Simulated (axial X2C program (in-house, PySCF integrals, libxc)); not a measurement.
**Relativistic diatomic calculation, with input and output: OsNa⁻**

OsNa⁻, single determinant with M_S = 1 and |Λ| = 2 (not the lowest found). Computed at this level: PBE0, spin-free X2C-1e, Os dyall-acv3z, Na dyall-av3z (cores contracted) (axial X2C program (in-house, PySCF integrals, libxc)).

## Log
```
spin-free X2C-1e  PBE0
basis functions 263  fitting functions 1300  grid points 5086
iter        total energy     max residual
   1     -17417.899809412     9.04e-06
   2     -17417.899809436     7.36e-06
   3     -17417.899809442     5.59e-06
   4     -17417.899809453     2.82e-06
   5     -17417.899809457     1.27e-06
   6     -17417.899809457     9.04e-07
converged
one-electron -24206.02625242  Coulomb 7001.12476011  exact exchange -88.37432151  xc functional -270.77270668  nuclear repulsion 146.14871104
```

## The points of the curve

| R (Å) | E (hartree) | dipole (D; origin at the first atom, positive when the second is positive) | highest filled (eV) | lowest empty (eV) |
| --- | --- | --- | --- | --- |
| 2.845 | −17417.898968 | −10.43 | 0.36 | 1.27 |
| 2.936 | −17417.899730 | −10.17 | 0.33 | 1.28 |
| 3.027 | −17417.899809 | −9.92 | 0.30 | 1.28 |
| 3.133 | −17417.899369 | −9.64 | 0.27 | 1.29 |
| 3.239 | −17417.898485 | −9.37 | 0.23 | 1.29 |

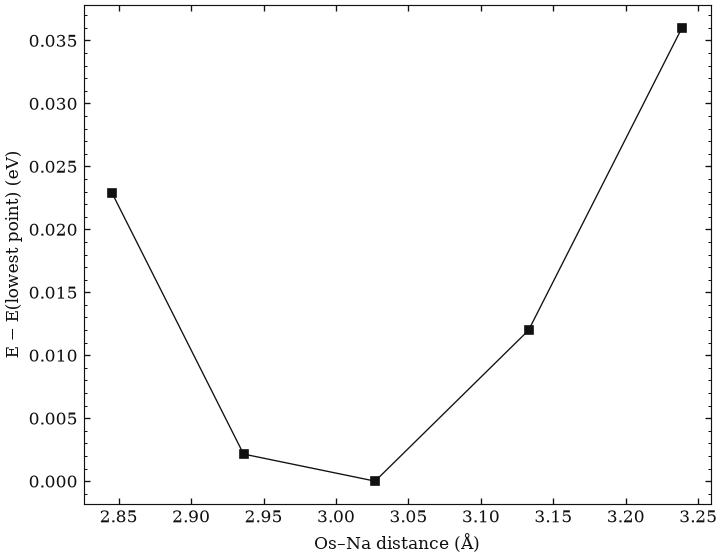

Fig. 1: Energy at 5 bond lengths, for one set of occupations held fixed; the line joins the points. A polynomial of degree 3 through 5 points gives rₑ = 2.997 Å, ωₑ = 150.3 cm⁻¹ and Bₑ = 0.09140 cm⁻¹. The minimum lies 0.88 eV below Os⁻ + Na, each computed as one determinant at the same level.

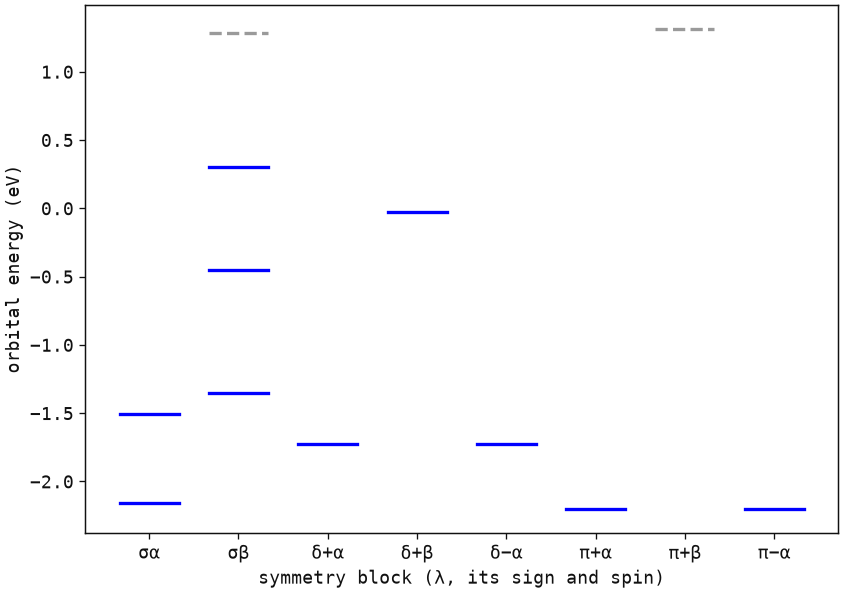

Fig. 2: Orbital energies near the frontier at 3.03 Å, filled (solid) and empty (dashed); a label such as π−α means λ = −1 and α spin. The highest filled orbital (σβ; 39 % Na p, 35 % Na s) lies at 0.30 eV, the lowest empty one (σβ; 68 % Na p, 26 % Na s) at 1.28 eV. A filled level above zero is held only by the finite basis .

## Input file
```
{"zs": [76, 11], "q": -1, "bas": ["dyall-acv3z", "dyall-av3z"], "levels": ["PBE0", "HF", "BLYP"], "cc": true, "r0": 2.84, "thr": -1.0, "nmax": 90, "npts": 10, "nst": 2, "ntry": 6}
```

The line is the task of a batch: nuclear charges, charge, bases, the levels to run, a first guess of the distance and further settings. This report covers PBE0 without spin-orbit coupling. The log is that of the reference distance 3.027 Å, started from orbitals converged before.

The run was one of a batch that the task file lists, launched with:
```bash
python <driver script> task.json out
```

## Summary

- outcome: converged; a filled level lies above zero
- bond length rₑ: 2.997 Å
- ωₑ: 150.3 cm⁻¹
- energy at the minimum: −17417.89985 hartree
- depth below the fragments: 0.88 eV
- largest ⟨S²⟩ along the curve: 3.03
- hardware: 1 thread of Arm Neoverse N1, 24 GiB of memory available, shared host
- wall time: 8.8 s

## Notes

The highest filled level (PBE0, up to 0.36 eV) lies above zero. That is common for anions, where the functional's self-interaction leaves the outer electrons unbound; only the finite basis holds them, so such levels depend on it. ⟨S²⟩ reaches 3.03 where a pure state of this multiplicity has 2.00, so the determinant is spin-contaminated. Caveats: 5 of the 10 points asked for were kept.
